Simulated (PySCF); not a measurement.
**C₄H₁₂OSi (SMILES CO[Si](C)(C)C): density, localisation and related maps**

```xyz
18

C    -1.2589   -1.3491   -0.0548
Si   -0.2613    0.2409   -0.1158
C    -1.0501    1.4880   -1.2591
C    -0.0632    0.9404    1.6153
O     1.2504   -0.0627   -0.7791
C     2.1688   -0.9825   -0.2753
H    -2.2811   -1.1544    0.3077
H    -1.3358   -1.8042   -1.0548
H    -0.8056   -2.0908    0.6220
H    -1.1479    1.0762   -2.2754
H    -2.0534    1.7733   -0.9061
H    -0.4365    2.4000   -1.3223
H     0.4194    0.2191    2.2941
H    -1.0424    1.1982    2.0502
H     0.5522    1.8537    1.5993
H     2.4937   -0.7363    0.7540
H     1.7696   -2.0149   -0.2614
H     3.0663   -0.9831   -0.9143
```

Geometry: PBE0-D3(BJ)/def2-SVP.

These are results of PBE0/pcSseg-1, SCF density, gas phase, non-relativistic (PySCF 2.14.0), not measurements.

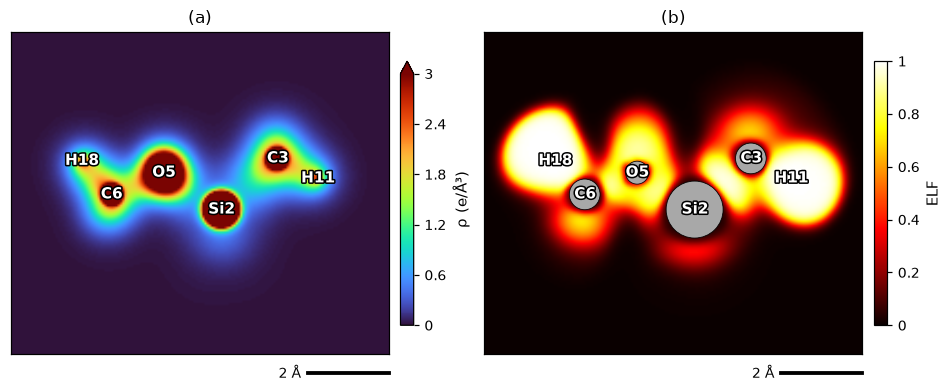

Figure 1. (a) electron density; (b) electron localisation function on the plane of atoms Si2, C3 and H11. Grey discs cover the atomic cores in the ELF map.

Interpret the plot.

The section cuts through Si, C, O and H sites.
C–O (1.39 Å): ρ is about 2.1 e/Å³ halfway, with its minimum of 1.8 e/Å³ about 0.5 Å from C; the ELF peaks at about 0.90 between the atoms (a shared but strongly polarised pair).
Si–O (1.68 Å): ρ at the midpoint is about 1 e/Å³; the ELF peaks at about 0.85 between the atoms; a shared but strongly polarised pair.
C–Si (1.87 Å): the density is about 0.98 e/Å³ at the midpoint; the ELF peaks at about 0.95 between the atoms, as expected for localised, covalent bonding.
C–H (1.10 Å): ρ at the midpoint is about 1.9 e/Å³; the ELF climbs to about 1 towards the hydrogen, as it does in any bond to H; a covalent bond by its length.
The ELF also peaks beside O5, away from the bonds: lone-pair regions.

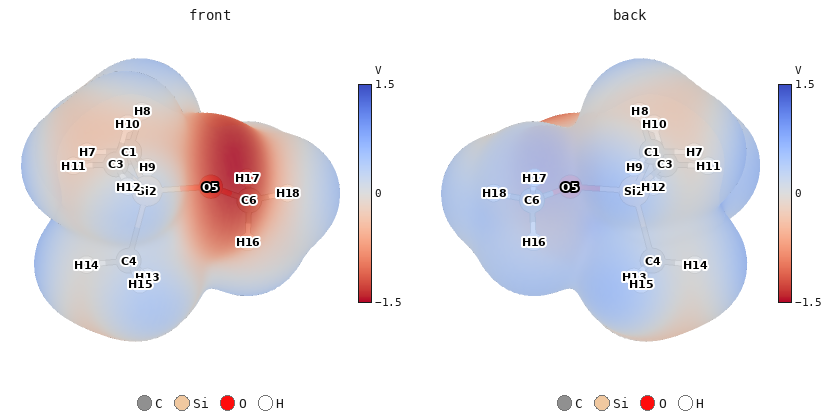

Figure 2. The molecular electrostatic potential painted on the density surface at 0.001 e/bohr³, seen from the front and from behind; the colour scale runs from red (negative) to blue (positive).

Describe the electrostatic potential map.

The most negative region (about −1.4 V, or −32 kcal/mol for a unit charge) lies over O5, the most positive (about +0.5 V, or +12 kcal/mol for a unit charge) over the C, H and Si atoms. O5 is a likely acceptor of a hydrogen bond.

What dipole moment does the calculation give?

Its dipole moment is 1.16 D.

The PBE0/pcSseg-1 NMR shielding run behind this (18 atoms in its input) needed 28 s of wall time on one thread of Arm Neoverse V2, with a peak memory of 0.89 GiB. The host was shared with other jobs, which can slow a run.
